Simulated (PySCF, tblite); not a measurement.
**C₅H₅NSSe: geometry, infrared bands and NMR shifts**

Wanted: the infrared bands and NMR shifts of C₅H₅NSSe (`CC(=S)c1cn[se]c1`), by calculation.

Programs: tblite 0.8.0 and PySCF 2.14.0, with density-fitted response routines of our own. Each step states its level of theory. These are calculated values for one molecule in the gas phase, unless marked as measured. Atoms are numbered from 0 throughout.

### Step 1. Starting geometry

13 atoms, charge 0, multiplicity 1; geometry from: force field or distance geometry start.

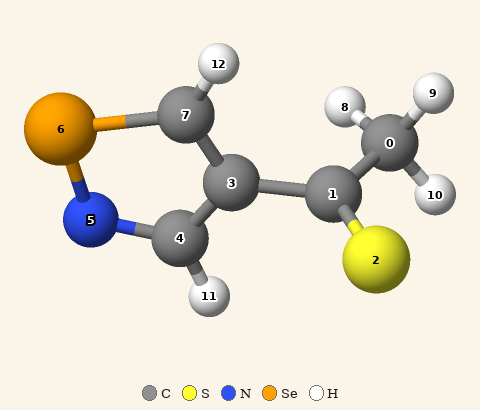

As it starts; carbon grey, sulfur yellow, nitrogen blue, selenium orange, hydrogen white, atoms numbered.

### Step 2. Optimising the geometry with GFN2-xTB

The job: settings as JSON, then the geometry in Å.

```
{"job": {"kind": "relax", "xc": "GFN2-xTB", "basis": "xTB"}, "charge": 0, "multiplicity": 1}
C     -1.843200     0.112100    -0.462800
C     -0.866400    -0.099400     0.616600
S     -1.277000    -0.362400     2.180500
C      0.570800    -0.069200     0.203400
C      1.300100     1.046000     0.214600
N      2.554400     0.926200    -0.186200
Se     2.981100    -0.643100    -0.602800
C      1.214700    -1.201400    -0.180100
H     -1.323200     0.332800    -1.424500
H     -2.469500    -0.817100    -0.529700
H     -2.486200     0.952300    -0.130400
H      0.886000     2.032300     0.512800
H      0.754100    -2.208800    -0.229300
```

On the command line:

```console
$ OMP_NUM_THREADS=1 python probes_run.py task.json out
```

The driver reads the jobs from task.json and runs them one after another.

Log:

```text
step      E/eV     max force
  0    -613.16127    4.387
  1    -613.46758    1.541
  2    -613.53141    0.512
  3    -613.55829    0.342
  4    -613.56846    0.317
  5    -613.58304    0.294
  6    -613.59089    0.239
  7    -613.59651    0.212
  8    -613.60001    0.168
  9    -613.60231    0.109
 10    -613.60330    0.097
 11    -613.60391    0.074
 12    -613.60438    0.062
 13    -613.60472    0.051
 14    -613.60496    0.055
 15    -613.60519    0.055
 16    -613.60548    0.052
 17    -613.60576    0.050
 18    -613.60599    0.043
 19    -613.60617    0.038
 20    -613.60632    0.036
 21    -613.60644    0.030
 22    -613.60652    0.025
 23    -613.60658    0.024
 24    -613.60668    0.034
 25    -613.60680    0.036
 26    -613.60692    0.029
 27    -613.60702    0.024
 28    -613.60711    0.032
 29    -613.60721    0.038
 30    -613.60732    0.034
 31    -613.60742    0.024
 32    -613.60748    0.022
 33    -613.60754    0.025
 34    -613.60760    0.027
 35    -613.60765    0.020
 36    -613.60769    0.016
 37    -613.60772    0.018
 38    -613.60776    0.020
 39    -613.60781    0.025
 40    -613.60787    0.019
 41    -613.60790    0.014
 42    -613.60792    0.014
 43    -613.60794    0.015
 44    -613.60799    0.025
 45    -613.60810    0.041
 46    -613.60834    0.063
 47    -613.60885    0.094
 48    -613.60928    0.120
 49    -613.61022    0.100
 50    -613.61247    0.126
 51    -613.61506    0.282
 52    -613.61301    0.340
 53    -613.61957    0.157
 54    -613.62194    0.229
 55    -613.62485    0.251
 56    -613.62931    0.186
 57    -613.63219    0.341
 58    -613.63853    0.183
 59    -613.64428    0.281
 60    -613.65218    0.280
 61    -613.65642    0.297
 62    -613.66797    0.268
 63    -613.67630    0.289
 64    -613.68457    0.367
 65    -613.68168    0.641
 66    -613.68686    0.789
 67    -613.70368    0.304
 68    -613.71244    0.149
 69    -613.71745    0.549
 70    -613.72623    0.259
 71    -613.73338    0.159
 72    -613.73729    0.695
 73    -613.74647    0.238
 74    -613.75217    0.145
 75    -613.75587    0.528
 76    -613.76163    0.210
 77    -613.76645    0.126
 78    -613.77119    0.192
 79    -613.77412    0.191
 80    -613.78206    0.201
 81    -613.77765    0.506
 82    -613.79082    0.167
 83    -613.79475    0.139
 84    -613.80188    0.493
 85    -613.80829    0.146
 86    -613.81263    0.128
 87    -613.82318    0.248
 88    -613.82743    0.160
 89    -613.83279    0.154
 90    -613.83777    0.198
 91    -613.84076    0.209
 92    -613.84353    0.134
 93    -613.84648    0.105
 94    -613.84810    0.121
 95    -613.84956    0.135
 96    -613.85116    0.127
 97    -613.85318    0.127
 98    -613.85550    0.115
 99    -613.85656    0.087
100    -613.85795    0.098
101    -613.85901    0.091
102    -613.85979    0.124
103    -613.86031    0.067
104    -613.86079    0.064
105    -613.86147    0.057
106    -613.86179    0.051
107    -613.86214    0.045
108    -613.86242    0.051
109    -613.86270    0.048
110    -613.86294    0.042
111    -613.86325    0.046
112    -613.86366    0.051
113    -613.86423    0.061
114    -613.86497    0.079
115    -613.86600    0.100
116    -613.86743    0.105
117    -613.86940    0.116
118    -613.87161    0.109
119    -613.87304    0.184
120    -613.87390    0.156
121    -613.87498    0.058
122    -613.87534    0.086
123    -613.87572    0.035
124    -613.87592    0.026
125    -613.87603    0.020
126    -613.87615    0.038
127    -613.87621    0.038
128    -613.87627    0.033
129    -613.87632    0.021
130    -613.87637    0.016
131    -613.87642    0.016
132    -613.87646    0.017
133    -613.87648    0.009
```

Relaxation path: (not every step is listed)

```
step  energy from step 0 (eV)  largest force (eV/Å)
   0                   0.0000                4.3867
   1                  -0.3063                1.5408
   2                  -0.3701                0.5121
   3                  -0.3970                0.3420
   4                  -0.4072                0.3169
   5                  -0.4218                0.2941
   6                  -0.4296                0.2393
   7                  -0.4352                0.2118
   8                  -0.4387                0.1680
  20                  -0.4451                0.0362
  32                  -0.4462                0.0220
  44                  -0.4467                0.0252
  56                  -0.4680                0.1862
  68                  -0.5512                0.1491
  80                  -0.6208                0.2010
  92                  -0.6823                0.1340
 104                  -0.6995                0.0637
 116                  -0.7062                0.1046
 128                  -0.7150                0.0325
 129                  -0.7151                0.0207
 130                  -0.7151                0.0159
 131                  -0.7152                0.0164
 132                  -0.7152                0.0166
 133                  -0.7152                0.0092
```

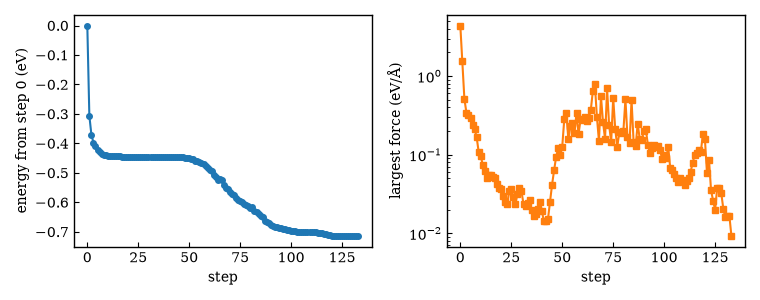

Energy and force, step by step.

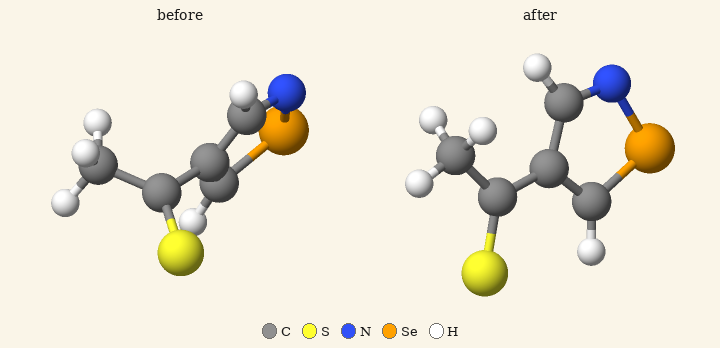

The geometry before (left) and after (right).

Close pairs (by a distance rule), those that changed most:

```
  bond  before (Å)  after (Å)  change (Å)
N5–Se6       1.679      1.786      +0.107
 C3–C4       1.333      1.428      +0.096
Se6–C7       1.900      1.825      -0.075
 C1–C3       1.496      1.441      -0.055
C7–H12       1.109      1.075      -0.034
C4–H11       1.110      1.078      -0.032
 C0–H9       1.123      1.090      -0.032
 C4–N5       1.322      1.296      -0.026
```

The next job starts from the end point, and lists it.

### Step 3. Infrared spectrum with GFN2-xTB

The job: settings as JSON, then the geometry in Å.

```
{"job": {"kind": "ir", "xc": "GFN2-xTB", "basis": "xTB"}, "charge": 0, "multiplicity": 1}
C     -1.827354     0.634506    -0.148074
C     -0.915793    -0.428316     0.367564
S     -1.520172    -1.702613     1.202976
C      0.497768    -0.304883     0.115773
C      1.118097     0.762684    -0.602600
N      2.405362     0.747813    -0.752685
Se     3.121028    -0.692024     0.024056
C      1.450200    -1.212701     0.542763
H     -1.555733     1.602848     0.272440
H     -1.752572     0.706093    -1.233381
H     -2.854746     0.404732     0.121914
H      0.576451     1.588983    -1.034139
H      1.253075    -2.106634     1.105664
```

Log:

```text
mode    cm-1     km/mol
  1      44.0      5.02
  2     134.7      1.05
  3     151.8      4.25
  4     163.6      1.77
  5     280.4      0.19
  6     376.3      6.26
  7     392.3      0.12
  8     435.0      0.35
  9     464.1      5.93
 10     544.0      9.33
 11     607.1      5.13
 12     676.1     26.22
 13     750.2      8.92
 14     773.7     31.53
 15     843.6      2.73
 16     852.0     26.04
 17     971.0      1.81
 18     981.1      8.69
 19    1037.2      0.36
 20    1150.8      8.96
 21    1208.3     51.11
 22    1211.7     39.90
 23    1338.8     40.30
 24    1380.3     25.99
 25    1411.3    162.20
 26    1458.5      8.04
 27    1462.0      2.47
 28    1497.3    111.42
 29    2994.1      7.45
 30    3005.4      3.81
 31    3054.4      9.68
 32    3097.3      7.98
 33    3127.9      1.54
```

The strongest bands and the atoms that carry them (share of the mass-weighted mode):

```
cm⁻¹  km/mol                               atoms
 676    26.2                             N5 56 %
 774    31.5          C7 65 %, H12 14 %, N5 12 %
 852    26.0  C4 16 %, S2 13 %, C3 12 %, C1 12 %
1208    51.1                    C1 68 %, C0 13 %
1212    39.9                   H11 46 %, C1 22 %
1339    40.3           C3 54 %, C4 15 %, C1 13 %
1411   162.2  C3 49 %, C7 16 %, N5 13 %, C1 12 %
1497   111.4           C4 46 %, N5 26 %, C3 13 %
```

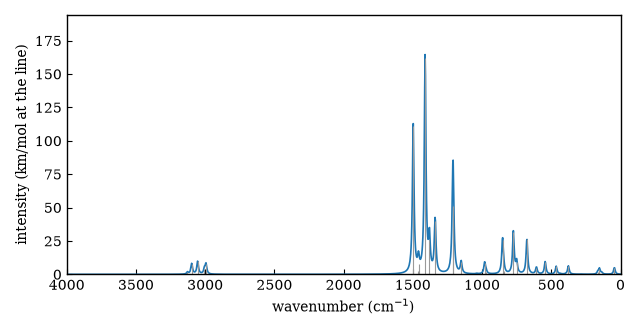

The infrared spectrum from these modes, unscaled. Lines are broadened to a width of 14 cm⁻¹ (Lorentzian).

### Step 4. Shielding tensors: PBE0/pcSseg-1

Settings changed since step 3:

```diff
@@ -1,2 +1,2 @@
-{"job": {"kind": "ir", "xc": "GFN2-xTB", "basis": "xTB"}, "charge": 0, "multiplicity": 1}
+{"job": {"kind": "nmr", "xc": "PBE0", "basis": "pcSseg-1"}, "charge": 0, "multiplicity": 1}
 C     -1.827354     0.634506    -0.148074
```

With the program's defaults for keys left out, this is: GIAO PBE0/pcSseg-1 NMR shielding, non-relativistic, gas phase.

Log:

```text
coarse grid: 57032 points
cycle   1  E = -3046.9074533997  dE =  4.359e-01  |g| = 8.233e-01  |ddm| = 4.046e+00
cycle   2  E = -3046.8144407404  dE =  9.301e-02  |g| = 9.101e-01  |ddm| = 1.675e+00
cycle   3  E = -3046.9560802037  dE = -1.416e-01  |g| = 3.065e-01  |ddm| = 1.350e+00
cycle   4  E = -3046.9767668797  dE = -2.069e-02  |g| = 1.234e-01  |ddm| = 4.572e-01
cycle   5  E = -3046.9802765140  dE = -3.510e-03  |g| = 3.234e-02  |ddm| = 1.802e-01
cycle   6  E = -3046.9805750637  dE = -2.985e-04  |g| = 7.377e-03  |ddm| = 4.121e-02
cycle   7  E = -3046.9805872779  dE = -1.221e-05  |g| = 2.326e-03  |ddm| = 9.363e-03
cycle   8  E = -3046.9805884343  dE = -1.156e-06  |g| = 1.220e-03  |ddm| = 3.662e-03
final grid: 118712 points
cycle   9  E = -3046.9805681751  dE =  1.150e-06  |g| = 2.472e-03  |ddm| = 3.810e-03
cycle  10  E = -3046.9805624982  dE =  5.677e-06  |g| = 5.317e-03  |ddm| = 8.434e-03
cycle  11  E = -3046.9805697044  dE = -7.206e-06  |g| = 2.509e-04  |ddm| = 5.818e-03
cycle  12  E = -3046.9805697207  dE = -1.624e-08  |g| = 3.722e-05  |ddm| = 2.755e-04
cycle  13  E = -3046.9805697210  dE = -3.706e-10  |g| = 9.628e-06  |ddm| = 4.820e-05
converged SCF energy = -3046.9805697210

GIAO shielding tensors (ppm)
atom      isotropic    diamagn.    paramagn.     s11        s22        s33       span
  0 C      145.772     248.235    -102.463    126.670    128.012    182.633     55.963
  1 C      -58.005     255.749    -313.754   -228.551    -92.295    146.829    375.380
  2 S     -463.326    1057.202   -1520.528  -1680.126   -297.891    588.040   2268.166
  3 C       38.036     256.488    -218.452    -22.336     27.129    109.315    131.651
  4 C       26.742     247.005    -220.263    -51.508     15.610    116.123    167.631
  5 N     -109.969     327.903    -437.872   -361.777   -159.746    191.617    553.393
  6 Se     717.756    2997.536   -2279.780    206.985    964.157    982.125    775.140
  7 C        6.472     250.024    -243.553   -133.283     16.160    136.538    269.821
  8 H       28.359      29.234      -0.875     24.442     28.336     32.299      7.856
  9 H       28.352      29.218      -0.866     24.431     28.321     32.304      7.872
 10 H       28.146      28.723      -0.577     23.856     28.940     31.643      7.787
 11 H       22.552      30.208      -7.655     18.893     22.263     26.501      7.608
 12 H       21.444      31.177      -9.733     18.099     18.664     27.570      9.471
```

It took 53 s on 1 thread of Arm Neoverse N1, shared host; peak memory 0.99 GiB.

Shifts follow as δ = σ(reference) − σ, with reference shieldings (ppm) from runs at the same level and on the same kind of geometry: 1H TMS 31.72, 13C TMS 186.9, 15N NH3 267.7, 77Se Me2Se 1758, 33S CS2 504. The references are single molecules in the gas phase, so shifts against H2O, NH3, PH3, H3PO4 or CFCl3 are not on the usual liquid scales and can be off by tens of ppm. Atoms listed in one row are averaged.

```
      atoms                                           environment  σ (ppm)  δ (ppm)
         C1                                   thiocarbonyl carbon    -58.0    244.9
         C7                 aromatic CH next to the ring selenium      6.5    180.5
         C4                   aromatic CH next to a ring nitrogen     26.7    160.2
         C3                           substituted aromatic carbon     38.0    148.9
         C0                                         methyl carbon    145.8     41.2
        H12  hydrogen on an aromatic CH next to the ring selenium    21.44    10.27
        H11    hydrogen on an aromatic CH next to a ring nitrogen    22.55     9.16
H8, H9, H10                           hydrogen on a methyl carbon    28.29     3.43
         S2                                         thione sulfur     -463      967
         N5                    pyridine-type nitrogen of an azole   -110.0    377.7
        Se6         selenium bonded to C, N, in a 5-membered ring      718     1041
```

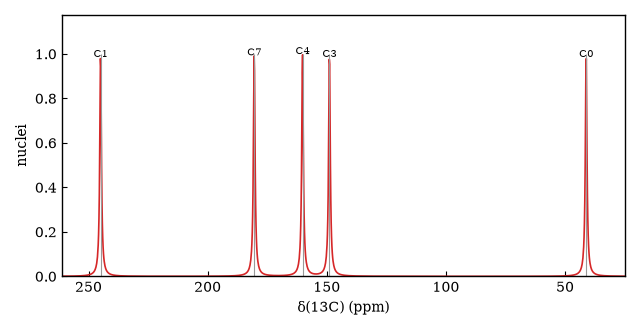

13C lines at the computed shifts, without couplings. Lines are broadened to a width of 0.82 ppm (Lorentzian).

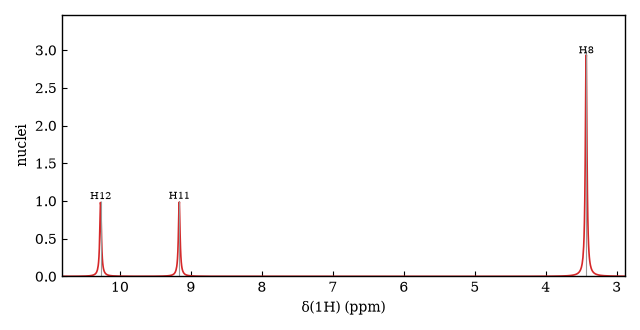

1H lines at the computed shifts, without couplings. Lines are broadened to a width of 0.03 ppm (Lorentzian).

Charges from the same density, by scheme (e):

```
atoms  Mulliken    IAO  Hirshfeld  ESP fit
   C0     -0.15  -0.44      -0.12    -0.31
   C1     -0.33  -0.03       0.05     0.14
   S2     -0.07  -0.12      -0.13    -0.23
   C3     -0.15  -0.08      -0.04     0.01
   C4      0.26  -0.02       0.01     0.21
   N5     -0.52  -0.46      -0.21    -0.46
  Se6      0.45   0.59       0.25     0.33
   C7     -0.16  -0.30      -0.07    -0.32
```

Hirshfeld charges:

C0 -0.12; C1 0.05; S2 -0.13; C3 -0.04; C4 0.01; N5 -0.21; Se6 0.25; C7 -0.07; H8 0.05; H9 0.05; H10 0.05; H11 0.06; H12 0.05

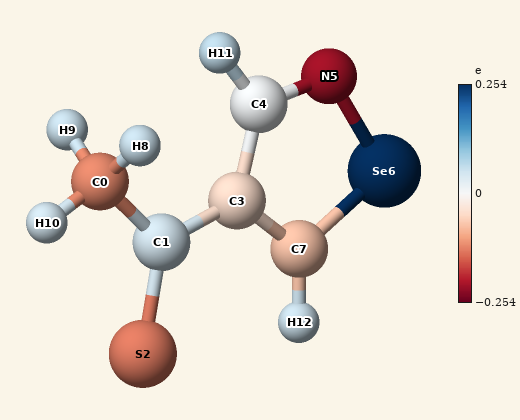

Hirshfeld charges, as colours on the atoms.

Mayer bond orders: C0–C1 1.07, C1–S2 1.85, C1–C3 0.97, C3–C4 1.21, C4–N5 1.61, N5–Se6 1.16, Se6–C7 1.28, C7–C3 1.44.

Ring of atoms C3, C4, N5, Se6, C7: NICS(0) -10.4, NICS(1) -10.5, NICS(1)zz -23.7 ppm (means of both faces).

### Step 5. Results

| quantity | value |
| --- | --- |
| strongest single infrared mode (GFN2-xTB) | 1411 cm⁻¹, 162 km/mol |
| zero-point energy (GFN2-xTB) | 54.1 kcal/mol |
| 13C shifts against TMS (PBE0/pcSseg-1) | 244.9, 180.5, 160.2, 148.9, 41.2 ppm |
| 1H shifts against TMS (PBE0/pcSseg-1, means over atoms taken as alike) | 10.27, 9.16, 3.43 ppm |
| 33S shifts against CS2 (PBE0/pcSseg-1) | 967 ppm |
| 15N shifts against NH3 (PBE0/pcSseg-1) | 377.7 ppm |
| 77Se shifts against Me2Se (PBE0/pcSseg-1) | 1041 ppm |

In words: Over 133 steps the energy fell by 0.715 eV; of the close pairs, N5–Se6 changed most, 1.679 to 1.786 Å. All 33 modes are real, so the xTB geometry is a minimum. The strongest single mode, at 1411 cm⁻¹, is spread over several atoms, C3, C7, N5, C1 among them. Unscaled tight-binding wavenumbers are off by several per cent, some by more. Its intensities can rank the bands wrongly. C1 (thiocarbonyl carbon) lies farthest downfield among carbon, at 244.9 ppm; low-lying n→π* states of the double bond to the heteroatom give a large paramagnetic term (-314 ppm). At PBE0/pcSseg-1: The largest span, 2268 ppm, is at S2, where the paramagnetic term is -1521 ppm. NICS(1)zz of -24 ppm above the planar ring from C3 marks a diatropic (aromatic) ring current. Spin-orbit coupling is left out, which matters for shieldings and couplings at and beside the heavy atoms.
